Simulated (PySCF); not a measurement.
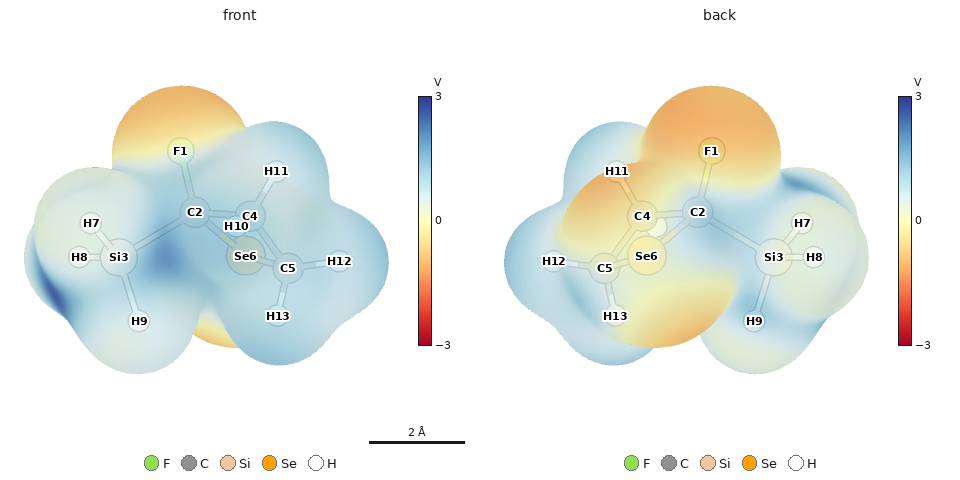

*C₃H₇FSeSi (SMILES F[C@]1([SiH3])CC[Se]1). The molecular electrostatic potential painted on the density surface at 0.004 e/bohr³, seen from the front and from behind; the colour scale runs from red (negative) to blue (positive).*

Geometry: GFN2-xTB.

All numbers below come from PySCF, CAM-B3LYP/def2-SVPD, SCF density, gas phase.

```tsv
atom	x (Å)	y (Å)	z (Å)
F	0.7532	-0.1074	1.9981
C	0.3595	-0.1979	0.6841
Si	1.8763	0.0443	-0.4709
C	-0.8912	0.6332	0.4027
C	-1.6853	-0.4023	-0.3872
Se	-0.6265	-1.9254	0.3229
H	2.4074	1.3705	-0.1581
H	2.8166	-1.0287	-0.1733
H	1.3583	-0.0214	-1.8364
H	-0.6982	1.5670	-0.1290
H	-1.3867	0.8658	1.3468
H	-2.7459	-0.4688	-0.1529
H	-1.5418	-0.3284	-1.4645
```

Describe the electrostatic potential map.

The most negative region (about −1.1 V) lies over F1, the most positive (about +2.3 V) over Si3.

Time and hardware: the TDDFT CAM-B3LYP/def2-SVPD run behind this (13 atoms in its input) needed 50 s on one thread of Arm Neoverse V2, with a peak memory of 0.94 GiB. The host was shared with other jobs.
